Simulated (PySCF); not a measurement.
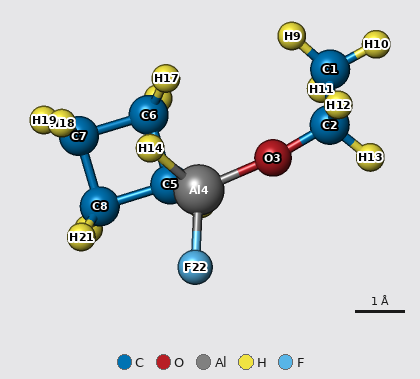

Figure 1. The starting structure (ball-and-stick view, seen at a tilt; atoms are numbered from 1 in the order of the input). Sticks mark near contacts. Bond lengths as drawn: Al–C 2.07 Å, Al–F 1.70 Å, Al–H 1.58 Å, Al–O 1.69 Å, C–C 1.53 to 1.54 Å, C–H 1.09 to 1.11 Å and C–O 1.37 Å.

**C$_{6}$H$_{13}$AlFO (charge −1): geometry relaxation (part 1 of 3)**

System: C$_{6}$H$_{13}$AlFO, charge −1, SMILES CC[O][AlH-]([F])[CH]1CCC1.
Method: PBE0-D3(BJ)/ma-def2-SVP geometry optimisation, gas phase (PySCF 2.14.0).

What the program printed:
```
step   0  E = -653.17221241  max force = 0.034949
step   1  E = -653.18000906  max force = 0.008595
step   2  E = -653.18104914  max force = 0.002445
step   3  E = -653.18159432  max force = 0.001797
step   4  E = -653.18199372  max force = 0.002379
step   5  E = -653.18232198  max force = 0.004013
step   6  E = -653.18267793  max force = 0.002626
step   7  E = -653.18316242  max force = 0.001889
step   8  E = -653.18167686  max force = 0.009996
step   9  E = -653.18387346  max force = 0.004015
step  10  E = -653.18412814  max force = 0.001414
step  11  E = -653.18439490  max force = 0.001159
step  12  E = -653.18460638  max force = 0.001424
step  13  E = -653.18468730  max force = 0.001480
step  14  E = -653.18477426  max force = 0.002281
step  15  E = -653.18492278  max force = 0.002642
step  16  E = -653.18511047  max force = 0.002436
step  17  E = -653.18520406  max force = 0.005136
step  18  E = -653.18543865  max force = 0.003198
step  19  E = -653.18552626  max force = 0.001103
step  20  E = -653.18564480  max force = 0.000875
step  21  E = -653.18570729  max force = 0.000853
step  22  E = -653.18571495  max force = 0.000968
step  23  E = -653.18576457  max force = 0.000882
step  24  E = -653.18576771  max force = 0.000239
optimisation converged
```

Trajectory as extended XYZ (Å, eV, eV/Å), 25 frames, from step=0 to step=24:
```
22
Properties=species:S:1:pos:R:3:forces:R:3 step=0 energy=-17773.72121
C     3.0078    0.2769    0.3646   -0.0739  -0.6502  -0.4488
C     2.7824   -0.9688   -0.4976   -0.8399   0.1794   0.1607
O     1.4558   -1.2615   -0.6371    1.7971   0.1580  -0.1480
Al   -0.2292   -1.4239   -0.6358   -0.9255   1.2186   0.1462
C    -1.1421    0.4293   -0.6169    0.1528  -0.2425  -0.1572
C    -1.0743    1.0040    0.8155   -0.0024  -0.1356  -0.0786
C    -2.5015    0.5101    1.0500   -0.1640   0.1992   0.0927
C    -2.6705    0.2848   -0.4521    0.1152  -0.0951   0.0417
H     2.5970    0.1044    1.3562   -0.1534  -0.0076   0.4701
H     4.0700    0.5095    0.4451    0.4422   0.1582   0.0756
H     2.4800    1.1173   -0.0794   -0.1915   0.4279  -0.1531
H     3.3126   -1.8211   -0.0329    0.2549  -0.1584   0.0481
H     3.2445   -0.8010   -1.4884    0.2238  -0.0043  -0.1844
H    -0.6435   -2.1562    0.6980   -0.3415  -0.3802   0.6451
H    -0.8883    1.1912   -1.3716    0.3190  -0.2093  -0.2691
H    -0.9845    2.0955    0.8724    0.0583   0.3234   0.0291
H    -0.3182    0.5563    1.4649    0.3370  -0.0160   0.3744
H    -2.5144   -0.4295    1.6008   -0.0336  -0.3291   0.2419
H    -3.1953    1.2138    1.5245   -0.2142   0.1301   0.2014
H    -3.2614    1.0702   -0.9383   -0.1984   0.2216  -0.1589
H    -3.0854   -0.6852   -0.7339   -0.3344  -0.3178  -0.1780
F    -0.7834   -2.3361   -1.9584   -0.2277  -0.4704  -0.7509
22
Properties=species:S:1:pos:R:3:forces:R:3 step=1 energy=-17773.93337
C     2.9707    0.3344    0.3379    0.0299   0.0643   0.0378
C     2.8226   -0.9124   -0.5276    0.2687  -0.0586  -0.0273
O     1.5431   -1.2932   -0.7152   -0.4420  -0.0713  -0.1191
Al   -0.2098   -1.4718   -0.6327   -0.0757  -0.1873   0.2102
C    -1.1528    0.3136   -0.5593    0.0887   0.1885  -0.1848
C    -1.1019    1.0000    0.8333    0.1492  -0.0786   0.0725
C    -2.5344    0.5014    1.0893   -0.0468   0.0487   0.0287
C    -2.6981    0.2722   -0.4229   -0.0300  -0.1746  -0.0730
H     2.5392    0.1600    1.3375    0.0070   0.0102  -0.0167
H     4.0338    0.6153    0.4575   -0.0511  -0.0002   0.0041
H     2.4306    1.1830   -0.1141    0.0088  -0.0160   0.0104
H     3.4237   -1.7318   -0.0550   -0.0347   0.0790  -0.0185
H     3.3330   -0.7164   -1.5056   -0.0384   0.0016   0.0845
H    -0.6606   -2.3165    0.7255    0.1097   0.0306  -0.1885
H    -0.7858    0.9474   -1.3931   -0.0259  -0.0374   0.0531
H    -1.0455    2.1061    0.7953   -0.0199  -0.0342  -0.0411
H    -0.3316    0.6540    1.5498   -0.0114   0.0401  -0.0251
H    -2.5298   -0.4524    1.6397    0.0181  -0.0058  -0.0185
H    -3.2399    1.1912    1.5869   -0.0032  -0.0096   0.0103
H    -3.2188    1.1174   -0.9157    0.0563   0.0007   0.0166
H    -3.2152   -0.6568   -0.7284   -0.0041   0.0363  -0.0019
F    -0.7076   -2.3708   -2.0487    0.0470   0.1735   0.1864
22
Properties=species:S:1:pos:R:3:forces:R:3 step=2 energy=-17773.96167
C     2.8370    0.3427    0.4030    0.0505   0.0531   0.0487
C     2.7755   -0.9184   -0.4531    0.0644  -0.0462  -0.0266
O     1.5195   -1.3606   -0.6918   -0.1257  -0.1051  -0.0676
Al   -0.2310   -1.5285   -0.5741    0.0829  -0.0178  -0.0190
C    -1.0862    0.2916   -0.6071   -0.0588   0.1107   0.0355
C    -1.0320    1.0228    0.7621   -0.0032  -0.0441   0.0222
C    -2.4616    0.5149    1.0297   -0.0212   0.0456  -0.0009
C    -2.6328    0.2931   -0.4852    0.0075  -0.0366   0.0241
H     2.3861    0.1608    1.3932    0.0071   0.0077  -0.0371
H     3.8836    0.6699    0.5507   -0.0580   0.0029   0.0067
H     2.2758    1.1646   -0.0726    0.0075  -0.0361   0.0075
H     3.3924   -1.7049    0.0489   -0.0099   0.0370   0.0173
H     3.3119   -0.7100   -1.4120   -0.0158   0.0157   0.0380
H    -0.6747   -2.3611    0.7751    0.0464   0.0281  -0.0669
H    -0.6834    0.8697   -1.4617    0.0042  -0.0409   0.0128
H    -0.9999    2.1281    0.6780   -0.0196  -0.0296  -0.0159
H    -0.2542    0.7234    1.4916   -0.0257   0.0174  -0.0466
H    -2.4356   -0.4486    1.5638    0.0024   0.0184  -0.0114
H    -3.1704    1.1880    1.5468    0.0143  -0.0145  -0.0096
H    -3.1155    1.1656   -0.9707    0.0295  -0.0049   0.0229
H    -3.1861   -0.6111   -0.8022    0.0288   0.0315   0.0019
F    -0.7532   -2.4159   -1.9778   -0.0076   0.0078   0.0639
22
Properties=species:S:1:pos:R:3:forces:R:3 step=3 energy=-17773.97650
C     2.6254    0.3583    0.4584    0.0924  -0.0071  -0.0138
C     2.7403   -0.9006   -0.3967   -0.0037  -0.0351  -0.0518
O     1.5522   -1.4427   -0.7677    0.0903  -0.0543  -0.0738
Al   -0.1956   -1.5725   -0.5987   -0.0001   0.0754   0.0222
C    -1.0118    0.2705   -0.6279   -0.0324  -0.0385   0.0587
C    -0.9556    1.0295    0.7236   -0.0813  -0.0089  -0.0207
C    -2.3806    0.5151    1.0049    0.0265  -0.0040  -0.0341
C    -2.5569    0.2980   -0.5105    0.0298   0.0508   0.0510
H     2.1226    0.1397    1.4142   -0.0063  -0.0057  -0.0115
H     3.6274    0.7692    0.6789   -0.0291   0.0204   0.0231
H     2.0351    1.1309   -0.0598    0.0041  -0.0125  -0.0058
H     3.3600   -1.6416    0.1625    0.0257   0.0041   0.0600
H     3.3481   -0.6508   -1.2992    0.0124   0.0421   0.0182
H    -0.6083   -2.4174    0.7352   -0.0202  -0.0124   0.0886
H    -0.5888    0.8089   -1.4971   -0.0122   0.0341  -0.0091
H    -0.9481    2.1316    0.6030    0.0012  -0.0006   0.0089
H    -0.1691    0.7694    1.4558   -0.0388  -0.0092  -0.0164
H    -2.3386   -0.4531    1.5292   -0.0081   0.0118   0.0008
H    -3.0899    1.1768    1.5348    0.0050   0.0059  -0.0133
H    -3.0116    1.1902   -0.9864   -0.0103  -0.0036   0.0013
H    -3.1312   -0.5873   -0.8380    0.0124  -0.0060   0.0018
F    -0.7611   -2.4448   -1.9847   -0.0574  -0.0468  -0.0844
22
Properties=species:S:1:pos:R:3:forces:R:3 step=4 energy=-17773.98737
C     2.6236    0.3572    0.4491    0.0133  -0.0364  -0.0298
C     2.7664   -0.9038   -0.4001   -0.0418  -0.0054  -0.0102
O     1.5890   -1.4468   -0.8129    0.1223   0.0352  -0.0655
Al   -0.1595   -1.5525   -0.5992   -0.0647   0.0532   0.0126
C    -1.0091    0.2802   -0.6170    0.0208  -0.0944   0.0652
C    -0.9852    1.0334    0.7378   -0.0495   0.0480  -0.0427
C    -2.4079    0.5065    0.9980    0.0325  -0.0424  -0.0197
C    -2.5556    0.2759   -0.5174    0.0112   0.0704   0.0259
H     2.0943    0.1367    1.3894   -0.0168  -0.0018   0.0085
H     3.6130    0.7781    0.6991    0.0128   0.0143   0.0190
H     2.0420    1.1231   -0.0874   -0.0035   0.0107  -0.0128
H     3.3648   -1.6410    0.1856    0.0294  -0.0235   0.0369
H     3.4041   -0.6529   -1.2802    0.0152   0.0144  -0.0028
H    -0.5421   -2.3904    0.7494   -0.0148  -0.0092   0.0874
H    -0.5934    0.8351   -1.4786    0.0023   0.0432  -0.0157
H    -0.9851    2.1354    0.6203    0.0051   0.0128   0.0183
H    -0.2084    0.7775    1.4796    0.0019  -0.0138   0.0228
H    -2.3676   -0.4555    1.5331   -0.0065   0.0021   0.0052
H    -3.1315    1.1675    1.5081   -0.0064   0.0064  -0.0057
H    -3.0204    1.1564   -1.0042   -0.0204  -0.0057  -0.0151
H    -3.1067   -0.6219   -0.8475   -0.0016  -0.0248  -0.0079
F    -0.7609   -2.4223   -1.9726   -0.0409  -0.0535  -0.0739
22
Properties=species:S:1:pos:R:3:forces:R:3 step=5 energy=-17773.99631
C     2.4889    0.3510    0.4398   -0.0571  -0.0027  -0.0751
C     2.7846   -0.9013   -0.3819    0.1312   0.0321   0.0511
O     1.6973   -1.4469   -1.0057   -0.0160   0.1426   0.0554
Al   -0.0414   -1.5029   -0.6224   -0.2063  -0.1079  -0.0539
C    -0.9392    0.3112   -0.5909    0.0675  -0.0664  -0.0163
C    -1.0121    1.0424    0.7724    0.0249   0.0716  -0.0080
C    -2.4248    0.4686    0.9611   -0.0096  -0.0330   0.0240
C    -2.4869    0.2263   -0.5561   -0.0629   0.0274  -0.0369
H     1.8360    0.1112    1.2932   -0.0168   0.0018   0.0168
H     3.4123    0.8090    0.8325    0.0537  -0.0196   0.0166
H     1.9636    1.0978   -0.1753    0.0054   0.0456  -0.0105
H     3.2738   -1.6321    0.3057    0.0332  -0.0665  -0.0315
H     3.5628   -0.6399   -1.1366   -0.0035  -0.0243   0.0155
H    -0.3268   -2.3067    0.7838    0.0509   0.0264  -0.0055
H    -0.5339    0.9151   -1.4246    0.0233   0.0179  -0.0071
H    -1.0387    2.1446    0.6712    0.0051   0.0281   0.0136
H    -0.2662    0.7982    1.5476    0.0200  -0.0108   0.0516
H    -2.3870   -0.4847    1.5107    0.0010  -0.0166   0.0059
H    -3.1930    1.1140    1.4233   -0.0159  -0.0061   0.0037
H    -2.9764    1.0761   -1.0705   -0.0169   0.0013  -0.0267
H    -2.9712   -0.7019   -0.9054   -0.0011  -0.0213  -0.0153
F    -0.7596   -2.3762   -1.9423   -0.0101  -0.0195   0.0328
22
Properties=species:S:1:pos:R:3:forces:R:3 step=6 energy=-17774.00599
C     2.6609    0.3391    0.4058   -0.0987   0.0245   0.0145
C     2.8264   -0.9377   -0.4155   -0.0323   0.1350   0.0999
O     1.6635   -1.3887   -0.9727   -0.0240   0.0347  -0.0418
Al   -0.0781   -1.4737   -0.5910   -0.0345  -0.0780   0.0369
C    -0.9908    0.3316   -0.5700    0.0301   0.0493  -0.1034
C    -1.0894    1.0517    0.7988    0.1015  -0.0207   0.0473
C    -2.5018    0.4678    0.9586   -0.0444   0.0310   0.0322
C    -2.5397    0.2359   -0.5607   -0.0449  -0.0625  -0.0592
H     2.0118    0.1532    1.2764   -0.0148   0.0176   0.0165
H     3.6273    0.7257    0.7735    0.0384  -0.0314  -0.0017
H     2.1785    1.1231   -0.1997    0.0136   0.0169  -0.0108
H     3.2964   -1.7001    0.2531   -0.0184  -0.0476  -0.0716
H     3.5829   -0.7274   -1.2078   -0.0354  -0.0956  -0.0152
H    -0.3379   -2.2448    0.8442    0.0524   0.0194  -0.0709
H    -0.5791    0.9530   -1.3897    0.0170  -0.0318   0.0194
H    -1.1140    2.1554    0.7154   -0.0060   0.0154  -0.0138
H    -0.3559    0.7947    1.5842    0.0254  -0.0011   0.0220
H    -2.4697   -0.4880    1.5040    0.0074  -0.0211   0.0020
H    -3.2816    1.1069    1.4107   -0.0093  -0.0102   0.0102
H    -3.0341    1.0780   -1.0833    0.0062   0.0159  -0.0048
H    -3.0061   -0.6990   -0.9194    0.0047   0.0071  -0.0071
F    -0.8076   -2.3846   -1.8845    0.0660   0.0331   0.0993
22
Properties=species:S:1:pos:R:3:forces:R:3 step=7 energy=-17774.01917
C     2.6590    0.3495    0.4257   -0.0564   0.0151   0.0215
C     2.8205   -0.9320   -0.3888   -0.0059   0.0971   0.0572
O     1.6655   -1.3639   -0.9772   -0.0329   0.0477  -0.0294
Al   -0.0654   -1.4740   -0.5557   -0.0403  -0.0423  -0.0292
C    -0.9930    0.3225   -0.5927    0.0178   0.0443  -0.0078
C    -1.1002    1.0445    0.7754    0.0340   0.0093   0.0223
C    -2.5150    0.4595    0.9219   -0.0107   0.0065   0.0065
C    -2.5433    0.2420   -0.6009    0.0184  -0.0417  -0.0364
H     1.9786    0.1832    1.2765   -0.0058   0.0115   0.0056
H     3.6256    0.7070    0.8228    0.0126  -0.0199  -0.0001
H     2.2195    1.1468   -0.1954    0.0115   0.0049  -0.0072
H     3.2619   -1.7047    0.2874   -0.0197  -0.0284  -0.0374
H     3.5983   -0.7381   -1.1640   -0.0203  -0.0757  -0.0114
H    -0.2724   -2.2000    0.9054    0.0381   0.0125  -0.0187
H    -0.5573    0.9335   -1.4070    0.0054  -0.0245   0.0043
H    -1.1271    2.1485    0.6888   -0.0030   0.0020  -0.0031
H    -0.3728    0.7890    1.5674    0.0140   0.0020   0.0124
H    -2.4811   -0.5037    1.4553   -0.0008  -0.0068   0.0001
H    -3.2993    1.0897    1.3786   -0.0050  -0.0018   0.0082
H    -3.0225    1.0971   -1.1180    0.0130   0.0062   0.0027
H    -3.0157   -0.6832   -0.9754    0.0026  -0.0010  -0.0032
F    -0.8023   -2.4398   -1.7991    0.0333  -0.0171   0.0433
22
Properties=species:S:1:pos:R:3:forces:R:3 step=8 energy=-17773.97875
C     2.6270    0.3292    0.4677    0.0436   0.0778   0.0866
C     2.7370   -0.9949   -0.2864    0.3975   0.5140  -0.0271
O     1.6931   -1.1973   -1.1551   -0.0595  -0.2045   0.3437
Al    0.0661   -1.3806   -0.4224   -0.3638   0.0862  -0.4293
C    -0.9428    0.3573   -0.6325   -0.0436   0.0178   0.1791
C    -1.1901    1.0551    0.7305   -0.1371   0.0790  -0.0647
C    -2.5882    0.4068    0.7403    0.0663  -0.0457  -0.0520
C    -2.4830    0.2496   -0.7902    0.1439   0.0508   0.0736
H     1.7463    0.3313    1.1308    0.0155   0.0106   0.0096
H     3.5241    0.5128    1.0868   -0.0238   0.0139   0.0187
H     2.5123    1.1659   -0.2417    0.0136  -0.0247   0.0030
H     2.8470   -1.8015    0.4772   -0.0021  -0.0746  -0.1205
H     3.6955   -0.9453   -0.8489    0.0455  -0.2356  -0.0265
H     0.1925   -1.8373    1.1431    0.0526  -0.0280   0.0112
H    -0.4235    0.9719   -1.3906   -0.0005  -0.0064  -0.0240
H    -1.2623    2.1587    0.6492   -0.0023  -0.0167   0.0266
H    -0.5223    0.8160    1.5790   -0.0041   0.0206  -0.0041
H    -2.5410   -0.5788    1.2334   -0.0349   0.0171  -0.0018
H    -3.4379    0.9725    1.1626    0.0005   0.0137   0.0048
H    -2.9261    1.1260   -1.3066    0.0164  -0.0217   0.0224
H    -2.8981   -0.6637   -1.2483   -0.0144  -0.0313   0.0162
F    -0.7741   -2.5779   -1.3426   -0.1091  -0.2120  -0.0453
```

Cost: the PBE0-D3(BJ)/ma-def2-SVP geometry optimisation behind this (22 atoms in its input) needed 7.1 min of wall time on one thread of Intel Xeon 6975P-C, with a peak memory of 1.1 GiB. The host was shared, so the time is rough.
